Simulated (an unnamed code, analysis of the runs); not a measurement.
# Scatterers in a linear Bi chain, part 2 of 3

Which defect blocks the current most, and in which spin?

unnamed code; DFT PBE, plane waves, PAW; relaxation of a chain's period (the session's first sound run).

So far. Step 2 (The relaxed wire): The cell's length comes to 2.855 Å with no moment.

## 3. The wire at its relaxed period

This step: DFT PBE, plane waves, PAW; channels and complex bands of a perfect chain (unnamed code).

At the relaxed period the Bloch states of the perfect chain are found at each energy: those that move forward count the open channels, and those that decay describe how a disturbance dies away inside the wire itself. An energy step of 0.035 eV is under the 0.039 eV that the program asks for its thermal average at 300 K.

Input file input.yaml:

```yaml
crystal:
  lattice:
    - [7.5, 0.0, 0.0]
    - [0.0, 7.5, 0.0]
    - [0.0, 0.0, 2.8550739598]
  atoms:
    - { symbol: Bi, position: [0.5, 0.5, 0.0] }
kpoints:
  mp_grid: { grid: [1, 1, 29] }
scf:
  occupations: { method: fermi_dirac, width: 0.05 }
hamiltonian:
  xc: pbe
output:
  transmission:
    e_range: [-2, 2]
    de: 0.035
    kmesh: [1, 1]
    reduced_basis: true
    leads: [[0, 0]]
```

The run is started by

```bash
$ dft run input.yaml --threads 4 --pin off --max-ram 8192MiB --backend cpu --events-out ev --progress --plain --runs-dir out
```

Numbers of over 12 decimals in the logs are rounded to 6 here.

Output:

```text
[...]
Crystal: 1 atoms, lattice volume = 160.598 Å³
Basis set: ecut = 420 eV, 3145 PW (Γ)
Bands: 12, of which v1, the nominal top of the filled ones, is band 8 counted from 1 (7 counted from 0)
Symmetry: 16 space group operations
[...]
k-points: 15 of 29
[...]
SCF iter   1: F=—  HF=-12395.375920 eV  |F-HF|=—  |Δ(HF+E_count)|=         —  Δρ=1.55e-3  dr2=7.25e-3  ethr=1.77e-3  ⟨swp⟩=6.2  Hψ=1237  notcnv=0
[...]
SCF iter   6: F=-12395.375206 eV  HF=-12395.375206 eV  |F-HF|=3.41e-9  |Δ(HF+E_count)|=   1.38e-7  Δρ=2.08e-6  dr2=2.39e-8  ethr=6.67e-10  ⟨swp⟩=3.6  Hψ=743  notcnv=0
SCF 1 converged in 6 iterations: F = -12395.375206 eV  dr2 = 2.39e-8
[...]
transmission: 4 of 24 steps passed
transmission: 8 of 24 steps passed
[...]
transmission: 24 of 24 steps passed
SCF converged after 6 iterations
Free energy (F): -12395.375206 eV
[...]
Internal energy: -12395.361238 eV  (E = F + TS)
E sigma→0 (E₀):  -12395.368222 eV
Entropy (-TS):   -0.013968 eV (-13.968 meV/atom)
Fermi energy:    -1.424776 eV
[...]
--- Band table (eV; the first three rows and the last of 15) ---
  k-point 0: bands = [... 4 lower, -23.7663, -13.1295, -2.9472, -2.9472, 1.4988, 3.0381, 4.4087, 4.8941]
  k-point 1: bands = [... 4 lower, -23.7702, -13.1077, -2.9217, -2.9217, 1.5199, 3.0594, 4.4292, 4.9164]
  k-point 2: bands = [... 4 lower, -23.7816, -13.0421, -2.8454, -2.8454, 1.5834, 3.1232, 4.4906, 4.9832]
  k-point 14: bands = [... 4 lower, -23.5716, -9.4396, -5.1133, 0.4464, 0.4464, 4.9903, 4.9903, 5.7283]
--- Transmission ---
  basis      : 497 plane waves across, 4 finite elements along
  points     : 1, standing for a mesh of 1 x 1
  filling    : by the input's occupations and mesh, since the crystals that have channels conduct as metals do. If one of these is a semiconductor, that mesh has misplaced its level
  energies   : 115 from -2.000000 to 1.990000 eV about the Fermi level, 0.035000 eV apart; the leads are filled to 0.000000 eV, and channels, transmission and decay are at -0.005000 eV
  crystal 0  : Bi1, at the sites [0, 0], period 2.8551 Å: whole cells are its period
    offset         : up to 0.0000 Å between an atom of the period and one for which it stands
    filled         : 27.0 meV under the level at which it is neutral
    channels       : 3.000000e0 a spin
    conductance    : 4.1323e14 S/m² at 300 K; may be off by some 0.0 % by where its bands' edges are placed, 0.0 % from the distance to neutral
```

Wall time 8.5 s (4 threads of Arm Neoverse V2, shared host); peak memory 0.43 GiB.

Reading the cycles: dr2 is the Hartree energy of the density residual (eV), the measure of convergence; HF is the Harris–Foulkes estimate of the energy, which meets the free energy F at convergence.

Numbers from this step:

```yaml
energy_at_zero_smearing: -12395.3682 eV
channels_at_the_energy_nearest_the_fermi_level_one_spin: 3
conductance_of_the_lead_as_this_run_defines_it: 3.000 G₀
band_gap: 0 eV
```

The open channels of the lead, one spin by energy, zero at the Fermi level:

```tsv
energy (eV)	open channels of the lead, one spin
-2.0000	1
-1.7550	1
-1.5100	3
-1.2650	3
-0.9850	3
-0.7400	3
-0.4950	3
-0.2500	3
-0.0050	3
0.2400	3
0.4850	3
0.7650	3
1.0100	3
1.2550	3
1.5000	3
1.7450	3
```

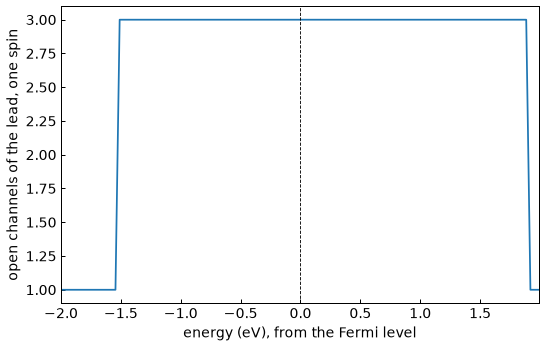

Open channels of the lead, one spin, plotted against energy.

The slowest values at each energy, most degenerate partners merged, listed up to 1.5 1/Å. Table of Im kz of the slowest decaying states by energy, zero at the Fermi level:

```tsv
energy (eV)	decay 1 (Å⁻¹)	decay 2 (Å⁻¹)	decay 3 (Å⁻¹)	decay 4 (Å⁻¹)
-2.0000	0.325	1.16	1.32	1.40
-1.7550	0.228	1.13	1.30	1.38
-1.5100	1.10	1.27	1.37	1.44
-1.2650	1.07	1.24	1.35	1.41
-0.9850	1.03	1.21	1.32	1.38
-0.7400	0.997	1.19	1.30	1.36
-0.4950	0.963	1.16	1.28	1.33
-0.2500	0.928	1.13	1.26	1.31
-0.0050	0.891	1.10	1.24	1.28
0.2400	0.853	1.07	1.21	1.25
0.4850	0.813	1.04	1.19	1.23
0.7650	0.765	1.00	1.16	1.19
1.0100	0.720	0.967	1.14	1.16
1.2550	0.672	0.932	1.11	1.13
1.5000	0.621	0.895	1.09	1.10
1.7450	0.565	0.858	1.06	1.07
```

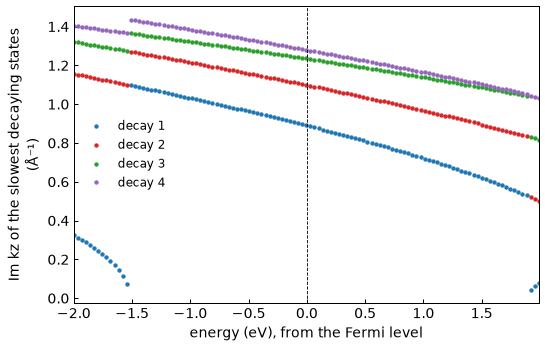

Im kz of the slowest decaying states, plotted against energy.

By hand: the program gives 4.1323 × 10^14 S/m² over the cell's cross-section of 56.25 Å² = 5.625 × 10^-19 m², so one cell conducts 2.324 × 10^-4 S. Divided by G0 = 2e²/h = 7.748 × 10^-5 S this is 3.00 G0, a resistance of 4.30 kΩ.

At the computed energy nearest the Fermi level there are 3 channels a spin, and the thermal average gives 3.00 G₀.

## 4. Transmission between the leads

This step: DFT PBE, plane waves, PAW; transmission of a junction in a chain (unnamed code).

System of this step: linear Bi chain, one atom moved sideways, not relaxed. The cell holds 12 atoms: 12 Bi. Cell: a = 7.500 Å, b = 7.500 Å, c = 34.261 Å, α = 90.0°, β = 90.0°, γ = 90.0°. Regions: held atoms, 8 atoms (8 Bi); free atoms, 4 atoms (4 Bi). Vacuum lies along a and b. The structure's axis is c.

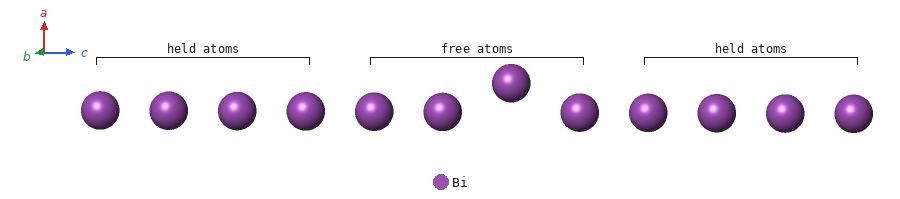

The cell of this step (bismuth purple).

The cell is now read as a scatterer between two semi-infinite leads, named by two sites one period apart. The scattering states in its self-consistent potential are matched to the leads' states at each energy. One point across is taken, as for a wire in vacuum.

Input file input.yaml:

```yaml
crystal:
  lattice:
    - [7.5, 0.0, 0.0]
    - [0.0, 7.5, 0.0]
    - [0.0, 0.0, 34.2608875172]
  atoms:
    - { symbol: Bi, position: [0.5, 0.5, 0.0] }
    - { symbol: Bi, position: [0.5, 0.5, 0.083333333] }
    - { symbol: Bi, position: [0.5, 0.5, 0.166666667] }
    - { symbol: Bi, position: [0.5, 0.5, 0.25] }
    - { symbol: Bi, position: [0.5, 0.5, 0.333333333] }
    - { symbol: Bi, position: [0.5, 0.5, 0.416666667] }
    - { symbol: Bi, position: [0.66, 0.5, 0.5] }
    - { symbol: Bi, position: [0.5, 0.5, 0.583333333] }
    - { symbol: Bi, position: [0.5, 0.5, 0.666666667] }
    - { symbol: Bi, position: [0.5, 0.5, 0.75] }
    - { symbol: Bi, position: [0.5, 0.5, 0.833333333] }
    - { symbol: Bi, position: [0.5, 0.5, 0.916666667] }
kpoints:
  mp_grid: { grid: [1, 1, 4] }
scf:
  occupations: { method: fermi_dirac, width: 0.05 }
hamiltonian:
  xc: pbe
output:
  transmission:
    e_range: [-2, 2]
    de: 0.035
    kmesh: [1, 1]
    reduced_basis: true
    leads: [[11, 0]]
  dos: { projected: true, e_range: [-4, 3] }
  write_potential: true
  write_density: true
  volumetric_format: npy
  elf: true
```

Output:

```text
[...]
Crystal: 12 atoms, lattice volume = 1927.175 Å³
Basis set: ecut = 420 eV, 37683 PW (Γ)
Bands: 108, of which v1, the nominal top of the filled ones, is band 90 counted from 1 (89 counted from 0)
Symmetry: 4 space group operations
[...]
k-points: 3 of 4
[...]
SCF iter   1: F=—  HF=-148744.518268 eV  |F-HF|=—  |Δ(HF+E_count)|=         —  Δρ=1.74e-3  dr2=2.17e-1  ethr=1.77e-3  ⟨swp⟩=6.3  Hψ=1165  notcnv=0
[...]
SCF iter   8: F=-148744.502793 eV  HF=-148744.502793 eV  |F-HF|=3.58e-9  |Δ(HF+E_count)|=   1.16e-8  Δρ=5.22e-7  dr2=1.16e-8  ethr=5.56e-11  ⟨swp⟩=11.7  Hψ=991  notcnv=0
SCF 1 converged in 8 iterations: F = -148744.502793 eV  dr2 = 1.16e-8
[...]
transmission: 43 of 258 steps passed
transmission: 86 of 258 steps passed
[...]
transmission: 258 of 258 steps passed
WARN: The output density's exchange-correlation potential varies sharply where the density is thin. Do not read a vacuum level from v_tot or v_xc, or from such a field of the output density. On a cell that repeats whose density bears no net charge and no dipole along the vacuum's axis use v_es (v_loc + v_h of the components); under efield.dipole_correction with no amplitude use v_es + v_field, which holds any externa [...]
SCF converged after 8 iterations
Free energy (F): -148744.502793 eV
[...]
Internal energy: -148744.407297 eV  (E = F + TS)
E sigma→0 (E₀):  -148744.455045 eV
Entropy (-TS):   -0.095496 eV (-7.958 meV/atom)
Fermi energy:    -1.413062 eV
[...]
--- Band table (eV) ---
  k-point 0: bands = [... 86 lower, -2.0237, -1.6641, -1.6592, -1.5374, -1.4224, -1.1164, -0.8888, -0.8858, ... 14 higher]
  k-point 1: bands = [... 86 lower, -1.8529, -1.8417, -1.7301, -1.4702, -1.2805, -1.1365, -1.0623, -0.7369, ... 14 higher]
  k-point 2: bands = [... 86 lower, -1.9856, -1.9844, -1.5736, -1.4870, -1.2863, -1.2514, -0.7948, -0.7832, ... 14 higher]
--- Transmission ---
  basis      : 497 plane waves across, 43 finite elements along
  points     : 1, standing for a mesh of 1 x 1
[...]
crystal 0  : Bi1, at the sites [11, 0], period 2.8551 Å, over 31.41 Å; its Hamiltonian steps by up to 17.5 meV
[...]
filled         : 0.9 meV over the level at which it is neutral
    channels       : 3.000000e0 a spin
[...]
junction   : crystal 0 to crystal 0, 1.43 to 32.83 Å
    transmission   : 2.749661e0 a spin
    error estimate : 4.289335e-4 a spin from the reduction of the transverse basis, at the most 1.132660e-3 at -1.405000 eV
    conductance    : 3.7833e14 S/m² at 300 K (3.7830e14 on every other energy)
    error estimate : 0.0 % from the energy spacing and 0.0 % from band edges of the leads and from resonances (wavevectors taken as independent; lower de), 0.0 % from the reduction of the transverse basis, 0.2 % from the steps of its leads' Hamiltonians or their offsets (lay more layers), 0.0 % from the distance to neutral
    resistance     : 2.2330e-4 Ω µm² beyond half of each lead's own
```

Wall time 49 s (4 threads); peak memory 2.5 GiB; 3 min of CPU time.

Numbers from this step:

* energy at zero smearing: -148744.4550 eV
* transmission at the energy nearest the Fermi level, one spin: 2.750
* step of the lead's Hamiltonian: 17.5 meV
* conductance of the junction: 2.747 G₀

Transmission, one spin against energy, zero at the Fermi level:

```tsv
energy (eV)	transmission, one spin
-2.000	0.649
-1.790	0.710
-1.615	0.802
-1.405	1.23
-1.195	1.58
-0.985	1.96
-0.810	2.20
-0.600	2.45
-0.390	2.64
-0.215	2.73
-0.075	2.75
-0.005	2.75
0.205	2.68
0.415	2.53
0.590	2.39
0.800	2.22
1.010	2.07
1.185	1.94
1.395	1.76
1.605	1.52
1.815	1.17
```

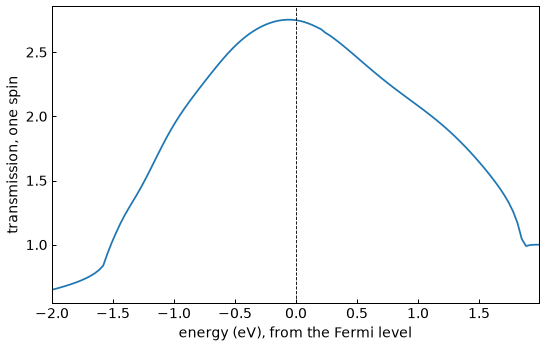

Transmission, one spin, plotted against energy.

Open channels of the lead, one spin against energy, zero at the Fermi level:

```tsv
energy (eV)	open channels of the lead, one spin
-2.000	1
-1.510	3
-0.985	3
-0.495	3
-0.005	3
0.485	3
1.010	3
1.500	3
```

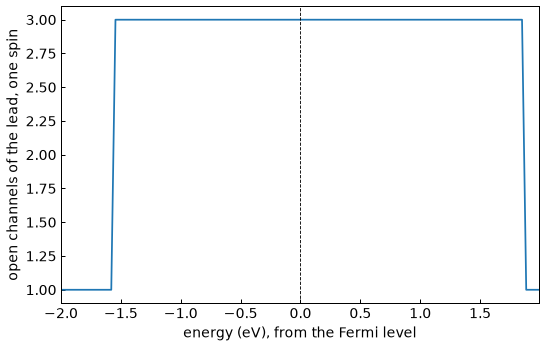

Open channels of the lead, one spin, plotted against energy.

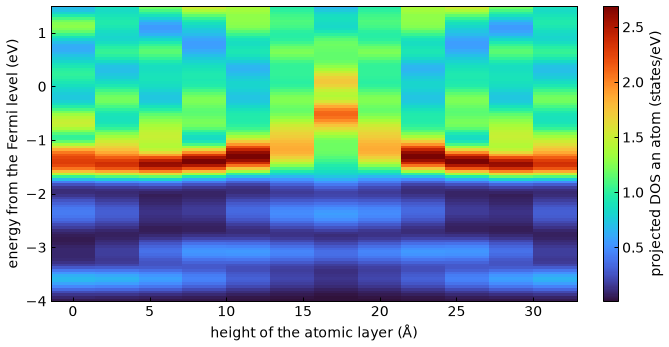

Projected DOS an atom over height of the atomic layer and energy from the Fermi level. Layers: Bi Bi Bi Bi Bi Bi Bi Bi Bi Bi Bi Bi (hydrogen named only where alone); broadened by a Gaussian of 0.15 eV, since few k-points sample the long cell.

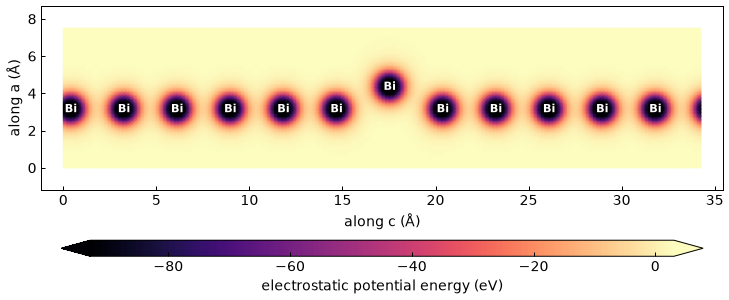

Electrostatic potential energy in the ca plane at fractional y = 0.500, with atoms of Bi within 0.2 Å of it. With pseudopotentials it is smooth inside the atoms' cores, unlike the true potential.

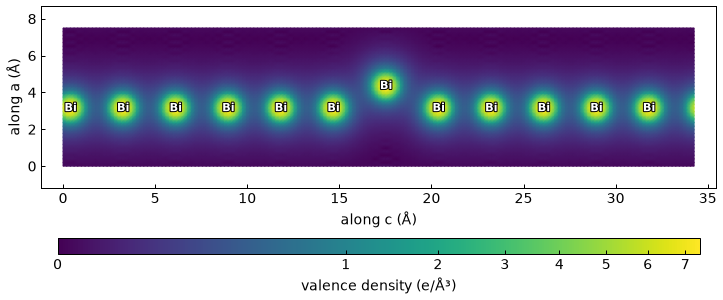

Valence density in the ca plane at fractional y = 0.500, with atoms of Bi within 0.2 Å of it. It is the smooth field of the valence electrons, not physical close to the nuclei. The colour scale is stretched toward low values.

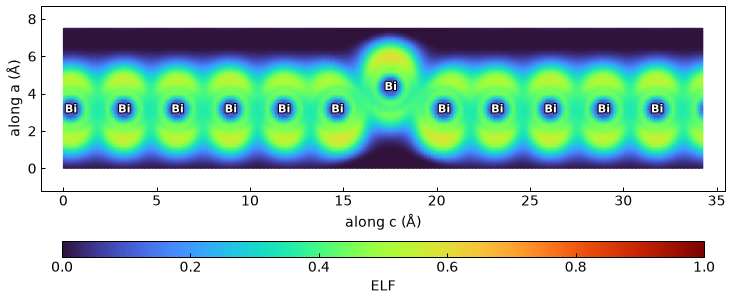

ELF in the ca plane at fractional y = 0.500, with atoms of Bi within 0.2 Å of it. It is the smooth field of the valence electrons, not physical close to the nuclei.

By hand: the program gives 3.7833 × 10^14 S/m² over the cell's cross-section of 56.25 Å² = 5.625 × 10^-19 m², so one cell conducts 2.128 × 10^-4 S. Divided by G0 = 2e²/h = 7.748 × 10^-5 S this is 2.75 G0, a resistance of 4.70 kΩ.

The conductance is 2.75 G₀, with 3 channels a spin open in the lead. The lead's Hamiltonian steps by 17.5 meV, which the program lets pass, though it counts in the error estimate.

## 5. Landauer integrals

This step: Landauer integrals over the computed T(E), interpolated linearly between its energies (analysis of the runs above).

Conductance and thermopower are moments of T(E) over the thermal window; sliding the window along E stands for a gate that leaves T(E) rigid.

Numbers from this step:

| Item | Value |
| --- | --- |
| conductance at 300 K, interpolated from T(E) | 2.746 G₀ |
| thermopower at 300 K | 0.3564 μV/K |
| Lorenz number over L0 | 0.9966 |

T(E) held rigid; rough near sharp steps of T(E). The conductance at 300 K by shift of the leads' level:

```tsv
shift of the leads' level (eV)	conductance at 300 K (G₀)
-1.50	1.03
-1.25	1.48
-1.00	1.93
-0.75	2.27
-0.50	2.55
-0.25	2.71
0.00	2.75
0.25	2.65
0.50	2.46
0.75	2.26
1.00	2.08
1.25	1.89
1.50	1.64
```

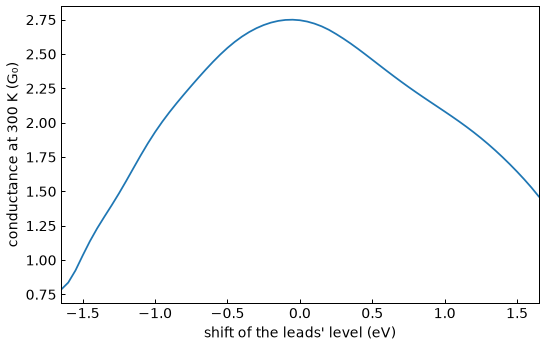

Conductance at 300 K, plotted against shift of the leads' level.

T(E) held rigid; rough near sharp steps of T(E). The thermopower at 300 K by shift of the leads' level:

```tsv
shift of the leads' level (eV)	thermopower at 300 K (μV/K)
-1.50	-15.1
-1.25	-8.71
-1.00	-5.99
-0.75	-3.93
-0.50	-2.66
-0.25	-1.09
0.00	0.356
0.25	1.77
0.50	2.42
0.75	2.43
1.00	2.50
1.25	3.34
1.50	4.93
```

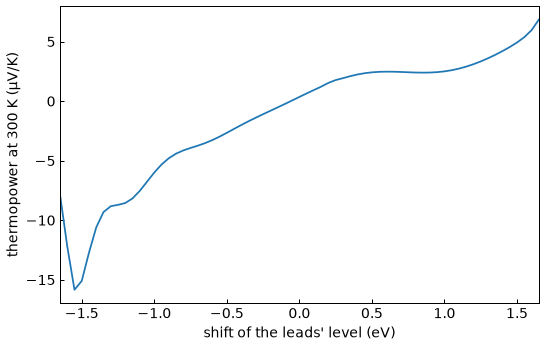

Thermopower at 300 K against shift of the leads' level.

The two levels move by half the bias each and T(E) is held rigid. Table of current from the zero-bias T(E) by bias:

```tsv
bias (V)	current from the zero-bias T(E) (μA)
0.000	0
0.100	21.3
0.200	42.5
0.300	63.6
0.400	84.7
0.500	106
0.600	126
0.700	147
0.800	167
0.900	187
1.000	206
1.100	225
1.200	244
1.300	263
1.400	281
1.500	299
1.600	316
1.700	333
1.800	349
1.900	366
2.000	381
```

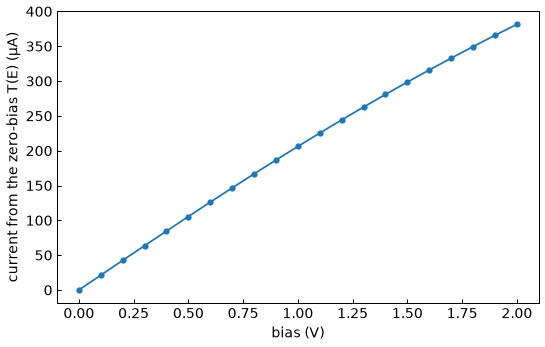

Current from the zero-bias T(E), plotted against bias.

By hand, Mott's formula: S = −(π²k²T/3e) d ln T/dE, and π²k²T/3e = 7.33 μV/K × eV at 300 K. The computed T is 2.75 at -0.075 eV and 2.74 at +0.065 eV, so d ln T/dE ≈ -0.0448 per eV and S ≈ 0.329 μV/K, against 0.356 from the integrals.

The thermopower is 0.356 μV/K. The Lorenz ratio is 1.00, where the Wiedemann-Franz law gives 1. Moving the level by up to 0.1 eV either way gives -0.23 to 0.94 μV/K.

(Continued in part 3 of 3.)

[Logs are printed without paths, hosts, clocks, repeated set-up lines and the standing remarks that a program may print on its own settings, such as how far it seeks lower states.]

[Hosts, paths, dates, database ids (printed as entryN), source tags and the programs' standing remarks are cut or masked in the printed files.]
